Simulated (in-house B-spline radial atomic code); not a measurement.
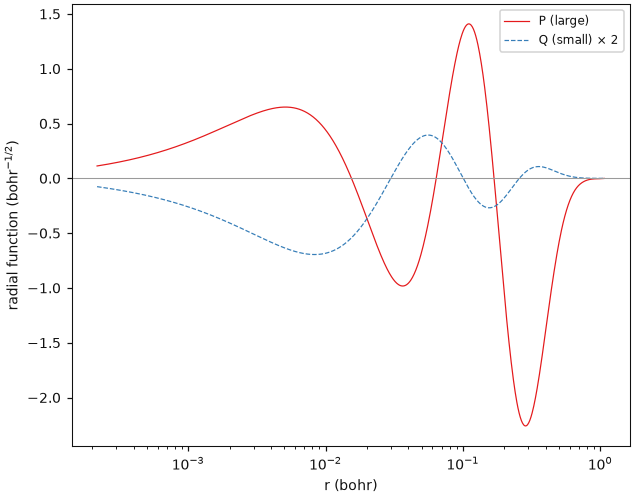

System: the uranium ion U⁶⁰⁺, configuration [Ar] 3d10 4s2 4p2 (open shells shared over both j by 2j + 1). Level of theory: Dirac-Hartree-Fock, average of configuration, Fermi nucleus, basis-set limit. Computed with an in-house B-spline radial code.

The plot shows the large and small radial components of the 4s1/2 spinor.

Q: Read the plot.

Answer: The spinor has κ = −1: the large component has l = 0 and 3 radial nodes (r = 0.0155, 0.0639 and 0.169 bohr), the small one has l = 1. The small component carries 0.48 % of the norm; ⟨r⟩ = 0.288 bohr and the eigenvalue is −4374 eV.

A run of the calculation behind this took 0.51 s (wall time) on one thread (processor not recorded).
